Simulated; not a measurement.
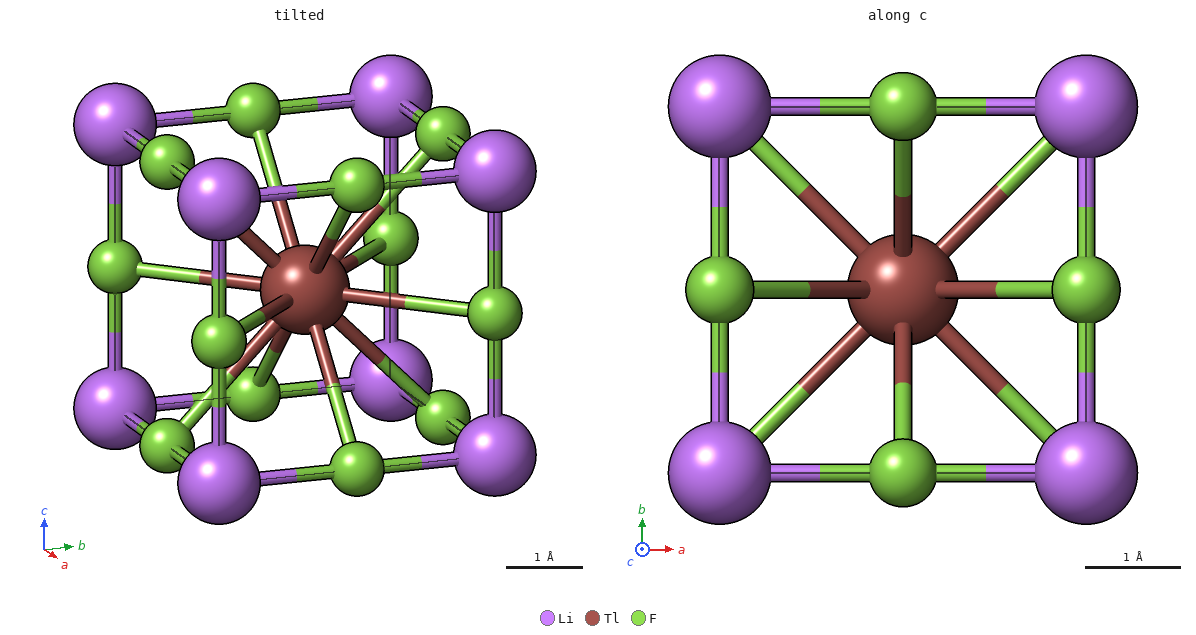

Figure: ball-and-stick view slightly off an axis and along the c axis. One conventional unit cell is framed, with atoms on its boundary repeated.

LiTlF3, cubic perovskite, space group Pm-3m (No. 221), a = 3.889 Å, b = 3.889 Å, c = 3.889 Å, α = 90.00°, β = 90.00°, γ = 90.00°. Provenance: a structure type filled with these elements by a generator (whether the compound takes this form wasn't checked). Earlier steps of the study may have refined or changed the cell and positions. It went into a calculation with the program.

This one geometry was computed with an electronic-structure code (DFT, plane waves, PAW) at three levels of theory: PBEsol, PBE and r2SCAN.

Which level gives the highest pressure at this volume, and what does that say about its equilibrium volume?

Highest: PBE (0.0 GPa), which points to the largest equilibrium volume. Lowest, with the smallest volume: PBEsol (-4.7 GPa) and r2SCAN (-4.9 GPa). Levels within 0.5 GPa of each other can't be told apart.

How does the band gap change with the level of theory?

All levels give a metal.

Collect the results in a table.

| level | cutoff (eV) | k-mesh of the run's cell | gap (eV) | pressure (GPa) |
| --- | --- | --- | --- | --- |
| PBEsol | 420 | 10×10×10 | metal | -4.7 |
| PBE | 420 | 10×10×10 | metal | 0.0 |
| r2SCAN | 500 | 10×10×10 | metal | -4.9 |

Gaps are taken on the k-mesh, the band path or extra points of each run.

Wall times with 5 atoms in the input: PBE single point, 52 s; PBEsol single point, 53 s; r2SCAN single point, 83 s. They ran on one thread of Arm Neoverse N1. Launch command: `dft run input.yaml --threads 1 --pin off --max-ram 2048MiB --backend cpu --events-out ev --progress --plain --runs-dir out`. Each time covers all that its run computed. The hosts were shared, so the times are rough. The program was a development build.
